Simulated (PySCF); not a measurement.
**C4H10O2Si (SMILES CCCC(=O)O[SiH3]): density, localisation and related maps**

The calculation's input:

```
{"job": {"kind": "nmr", "xc": "PBE0", "basis": "pcSseg-1", "pop": false}, "charge": 0, "multiplicity": 1}
C     -3.078500    -0.241600    -0.179200
C     -1.900500    -0.377200     0.721800
C     -0.809400     0.530700     0.162800
C      0.492500    -0.012400     0.640400
O      0.653000    -0.983100     1.341700
O      1.467400     0.714000     0.224800
Si     3.053700     0.180000     0.232800
H     -2.748400    -0.354900    -1.227700
H     -3.598400     0.762500    -0.069200
H     -3.712300    -1.066200     0.008300
H     -2.047500    -0.133800     1.761800
H     -1.509000    -1.404100     0.692700
H     -0.728000     0.522100    -0.926900
H     -0.919000     1.563300     0.423400
H      3.504900     0.289400     1.637800
H      3.664500     1.135000    -0.764200
H      3.223100    -1.208200    -0.098900
```

Command:

```sh
OMP_NUM_THREADS=1 python probes_run.py task.json out
```

Geometry: GFN2-xTB, MD frame at 250 fs, 300 K.

The calculation used PySCF 2.14.0, PBE0/pcSseg-1, SCF density, gas phase, non-relativistic.

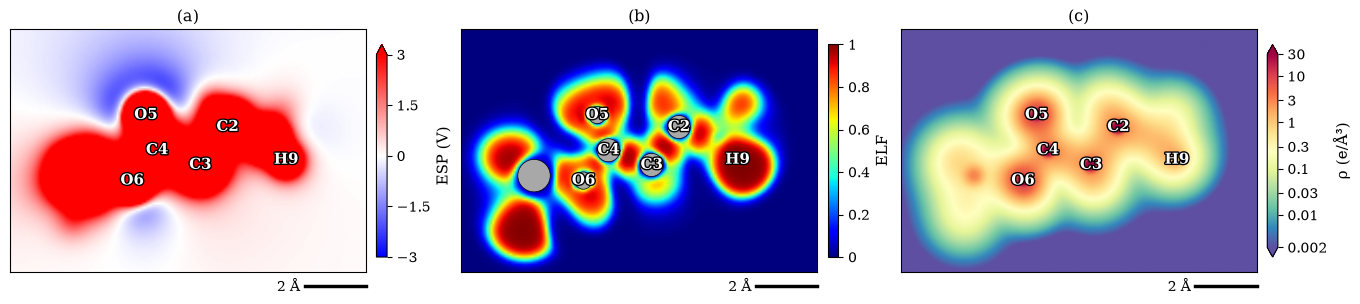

Figure 1. (a) molecular electrostatic potential; (b) electron localisation function; (c) electron density on the plane of atoms O5, C4 and O6. Grey discs cover the atomic cores in the ELF map.

Describe what can be read from this map.

Answer.
- The plane passes through C, O and H nuclei.
- C–O (1.21 Å): the density is about 3.3 e/Å³ at the midpoint; the ELF peaks at about 0.85 between the atoms (a multiple bond).
- C–C (1.49 Å): ρ is about 1.8 e/Å³ halfway; the ELF peaks at about 0.95 between the atoms: a shared electron pair.
- C–O (1.28 Å): ρ at the midpoint is about 2.7 e/Å³; the ELF peaks at about 0.90 between the atoms; a short, strongly polar bond.
- The ELF also peaks beside O6 and O5, away from the bonds: lone-pair regions.
- In this plane, outside the dense part of the molecule, the potential is most negative (−2.1 V) near O5.

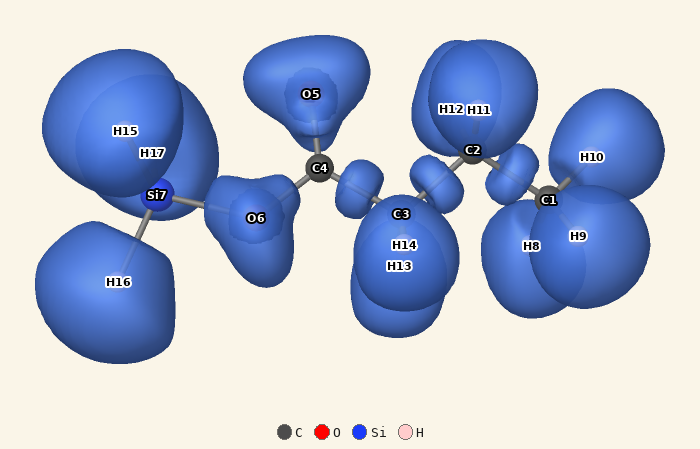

Figure 2. Isosurface of the ELF at 0.75 (blue), seen across its widest extent. Core shells and regions of very low density are left out.

Where are the electrons localised?

Answer. The surface consists of three regions between bonded C–C atoms (shared pairs), ten regions around hydrogen nuclei and two regions on O in which the atom's valence shell and bonds are merged.

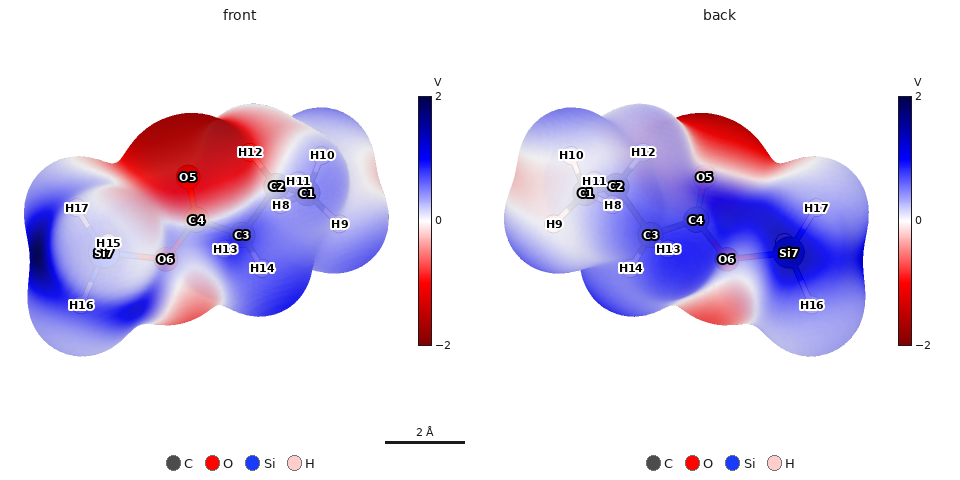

Figure 3. The electrostatic potential painted on the density surface at 0.002 e/bohr³, seen from the front and from behind; red is negative and blue positive.

Where is the surface potential most negative and most positive?

Answer. The most negative region (about −1.7 V, or −39 kcal/mol for a unit charge) lies over O5, the most positive (about +1.8 V, or +42 kcal/mol for a unit charge) over Si7. O5 is a likely acceptor of a hydrogen bond.

What dipole moment does the calculation give?

Answer. Its dipole moment is 1.97 D.

Cost: the PBE0/pcSseg-1 NMR shielding run behind this (17 atoms in its input) took 45 s of wall time on one thread of Arm Neoverse N1, with a peak memory of 0.79 GiB. The host was shared with other jobs, which can slow a run.
